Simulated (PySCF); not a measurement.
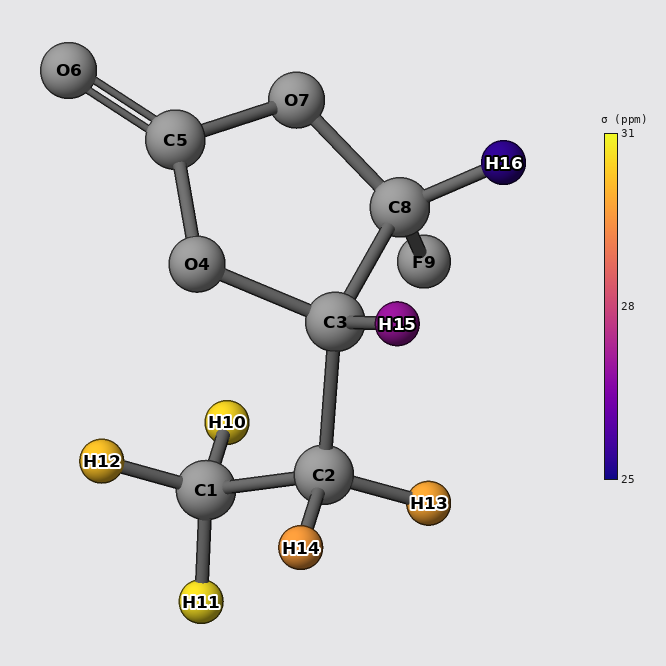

Atoms are coloured by their isotropic NMR shieldings (H only, the others grey). Geometry: an end point of a reaction path computed with GFN2-xTB. Level of theory: GIAO PBE0/pcSseg-1 NMR shielding, non-relativistic, gas phase (PySCF 2.14.0).

Which H atom is the most shielded (lowest chemical shift)?

H11 (30.65 ppm).

Which H atom is the least shielded (highest chemical shift)?

H16 (25.38 ppm).

How wide is the range of H shifts?

5.27 ppm.

Give the isotropic NMR shieldings of the H atoms atom by atom.

```csv
atom,σ (ppm)
H10,30.55
H11,30.65
H12,30.24
H13,29.82
H14,29.64
H15,27.01
H16,25.38
```

Cost: the PBE0/pcSseg-1 NMR shielding run behind this (16 atoms in its input) needed 20 s (wall time) on one thread of Arm Neoverse V2, with a peak memory of 0.89 GiB. The host was shared, so the time is rough.
